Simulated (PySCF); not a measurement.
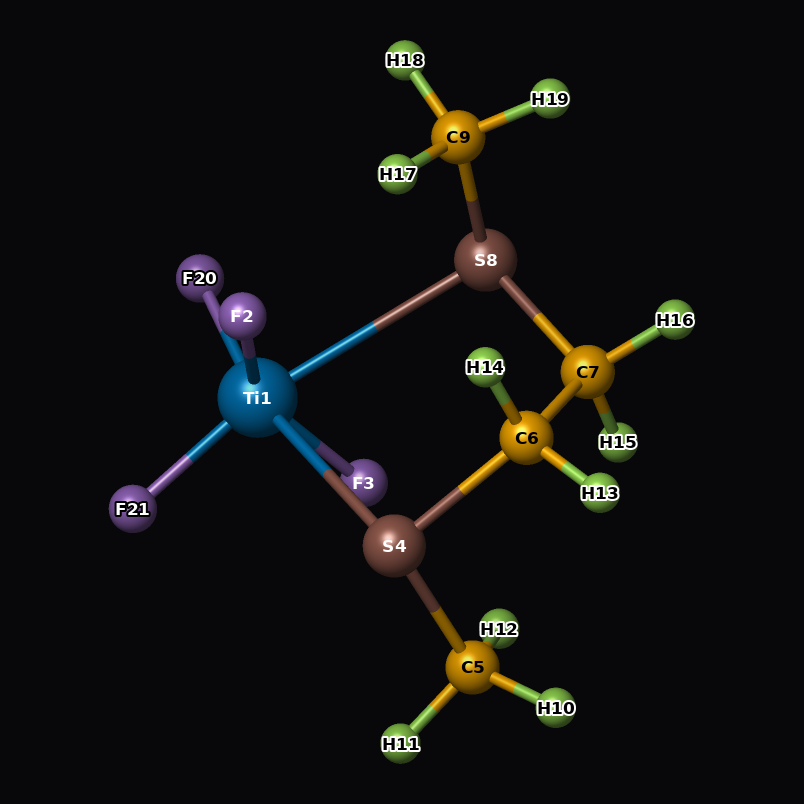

The atoms are numbered. The species is neutral and a spin singlet. Computed geometry: PBE0-D3(BJ)/def2-SVP optimisation. No frequency run is at hand to confirm it as a minimum.

Give the bond lengths. Leave out bonds to hydrogen.

```csv
bond,length (Å)
Ti1–F2,1.791
Ti1–F3,1.789
Ti1–S4,2.762
Ti1–S8,2.765
Ti1–F20,1.739
Ti1–F21,1.738
S4–C5,1.800
S4–C6,1.810
C6–C7,1.518
C7–S8,1.811
S8–C9,1.800
```

Timing: the PBE0-D3(BJ)/def2-SVP geometry optimisation behind this (21 atoms in its input) took 6.2 min of wall time on 2 threads of AMD EPYC 7B13, with a peak memory of 1.5 GiB. The host was shared with other jobs, which can slow a run.
